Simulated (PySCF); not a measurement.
**C4H11BO2: density, localisation and related maps**

```tsv
atom	x (Å)	y (Å)	z (Å)
C	0.5883	-1.1160	-1.0212
C	-0.1540	-0.1504	-0.0883
C	-1.2609	0.5652	-0.8741
C	-0.7698	-0.9306	1.0751
B	0.8818	0.9481	0.4221
O	1.1388	1.2006	1.7409
O	1.5537	1.6856	-0.5029
H	1.3828	-1.6658	-0.4902
H	1.0581	-0.5776	-1.8576
H	-0.1060	-1.8637	-1.4431
H	-0.8431	1.1443	-1.7112
H	-1.8303	1.2618	-0.2369
H	-1.9786	-0.1637	-1.2900
H	-1.3324	-0.2738	1.7615
H	-1.4828	-1.6897	0.7112
H	-0.0047	-1.4685	1.6612
H	0.6245	0.6376	2.3267
H	2.1459	2.3192	-0.0826
```

Geometry: PBE0-D3(BJ)/def2-SVP.

These are results of B3LYP/def2-SVPD, SCF density, gas phase (PySCF 2.14.0), not measurements.

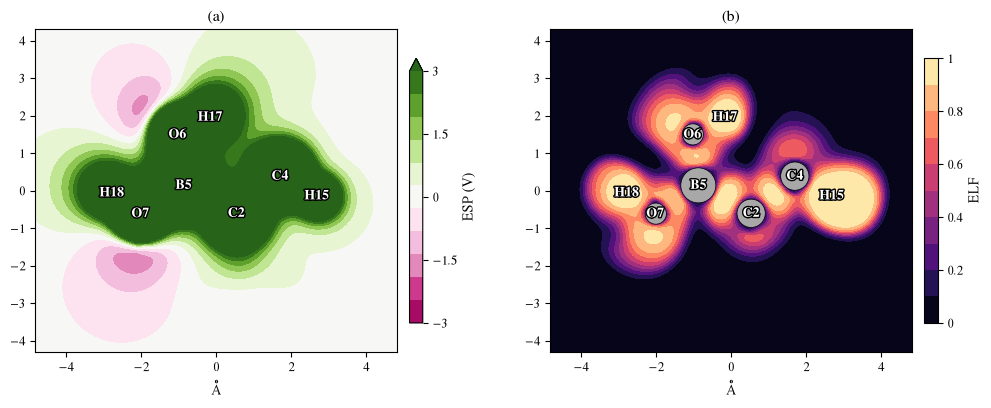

Figure 1. (a) electrostatic potential; (b) electron localisation function on the plane of atoms B5, O7 and H18. Grey discs cover the atomic cores in the ELF map.

Read the bonding off the picture.

- Atoms in the plane: C, B, O and H.
- B–O (1.36 Å): the ELF peaks at about 0.90 between the atoms (a short, strongly polar bond).
- C–C (1.53 Å): the ELF peaks at about 0.95 between the atoms (a shared electron pair).
- C–B (1.59 Å): the ELF peaks at about 1 between the atoms (a shared electron pair).
- O–H (0.96 Å): the ELF climbs to about 1 towards the hydrogen, as it does in any bond to H: an ordinary covalent bond to hydrogen.
- C–H (1.10 Å): the ELF climbs to about 1 towards the hydrogen; an ordinary covalent bond to hydrogen.
- The ELF also peaks beside O7 and O6, away from the bonds: lone-pair regions.
- In this plane, outside the dense part of the molecule, the potential is most negative (−1.7 V) near O7.

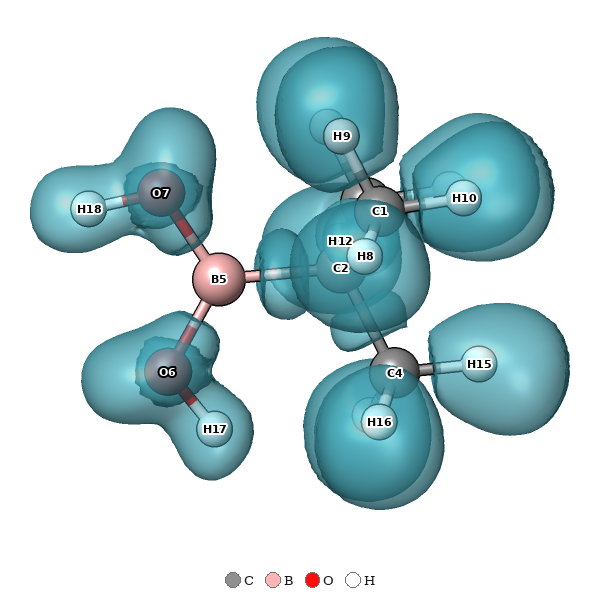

Figure 2. Isosurface of the ELF at 0.75 (cyan), seen across its widest extent. Only the valence region is drawn (cores and ρ < 0.01 e/Å³ removed).

Identify the bonds, lone pairs and shells in this picture.

The surface consists of one region between bonded B–C atoms (shared pairs), three regions between bonded C–C atoms (shared pairs), nine regions around hydrogen nuclei and two joined regions spread over several atoms (H, O), in which their bonds and any lone pairs are merged.

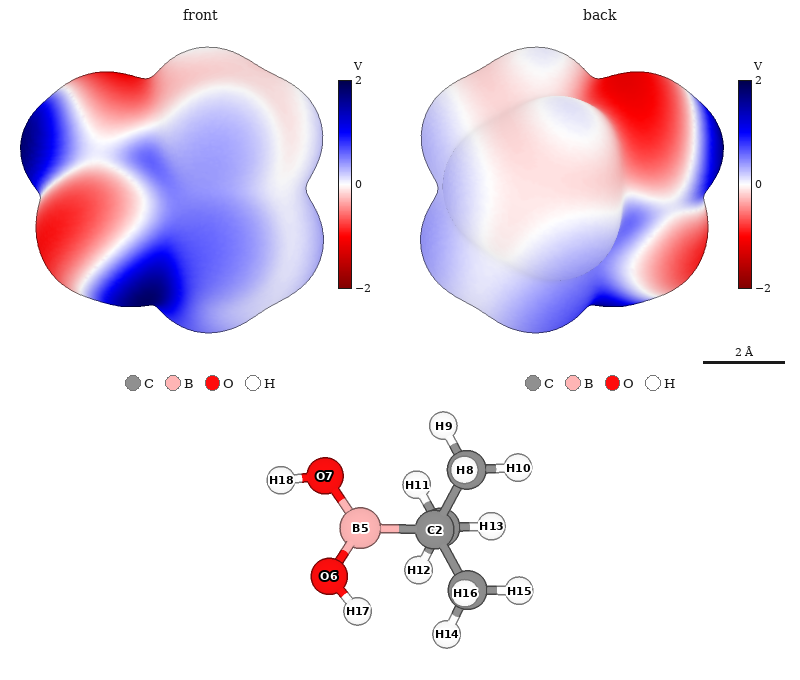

Figure 3. The molecular electrostatic potential painted on the density surface at 0.001 e/bohr³, seen from the front and from behind; red is negative and blue positive. The bare structure is drawn below in the same view.

Where is the surface potential most negative and most positive?

The most negative region (about −1.1 V) lies over O7, the most positive (about +1.8 V) over H17 and H18. O7 is a likely acceptor of a hydrogen bond.

What dipole moment does the calculation give?

Its dipole moment is 1.21 D.

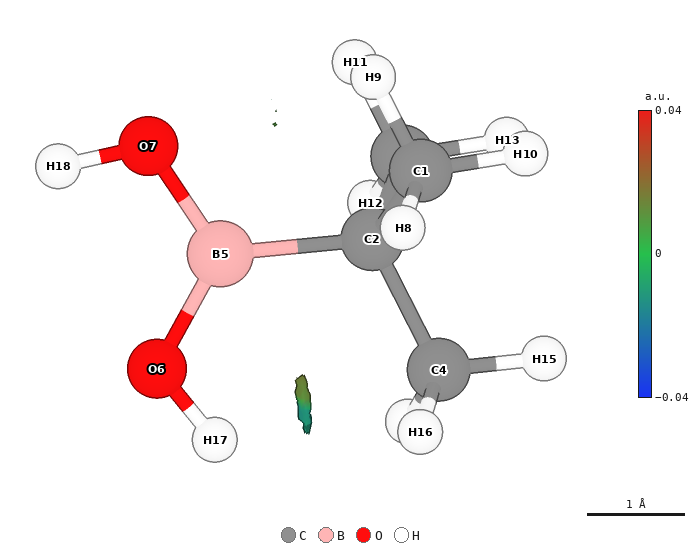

Figure 4. Non-covalent interaction (NCI) plot: the surface where the reduced density gradient is 0.4, for densities under 0.05 a.u., coloured by sign(λ₂)ρ; seen at a tilt.

What holds or crowds the atoms apart from the covalent bonds?

Between H17 and O6 on one side and C4 on the other: a weak contact, attractive (blue-green) on one side and crowded (olive to red) on the other.

The TDDFT B3LYP/def2-SVPD run behind this (18 atoms in its input) took 5.8 min on one thread of Arm Neoverse V2, with a peak memory of 1 GiB. The host was shared, so the time is rough.
